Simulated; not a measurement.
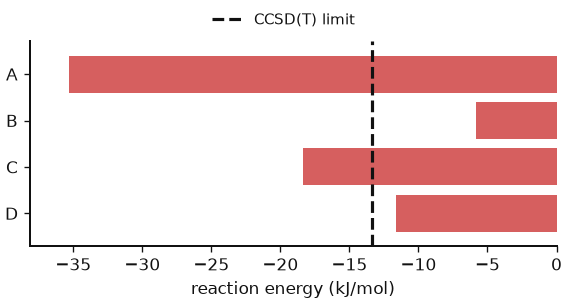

Electronic reaction energy of C₂H₆Br₂GaN (C[N](C)[Ga]([Br])[Br]) + HF (F) → GaBr₂F ([F][Ga]([Br])[Br]) + C₂H₇N (CNC) (SMILES in brackets) at several levels (functionals in def2-TZVPP unless a basis is named), isolated molecules at PBE0-D4 triple-zeta geometries, minima by their frequencies, no zero-point or thermal terms. The line is frozen-core CCSD(T) at the basis limit (MP2 extrapolated from triple and quadruple zeta, plus CCSD(T) less MP2 in a smaller set). The distance of MP2/def2-TZVPP to the limit includes basis error. The limit lies 5.8 kJ/mol from CCSD(T)/def2-TZVPP, so the line itself is uncertain by a part of that.

The letters stand for CCSD/def2-limit, MP2/def2-TZVPP, MP2/def2-limit and r2SCANh. Which is which?

A: r2SCANh (−35.3 kJ/mol); B: MP2/def2-limit (−5.8 kJ/mol); C: CCSD/def2-limit (−18.3 kJ/mol); D: MP2/def2-TZVPP (−11.6 kJ/mol).

Note: no scalar relativity up to krypton; outer-core shells are correlated without core-valence functions, which makes the correlated values less sure; one conformer of each flexible molecule.
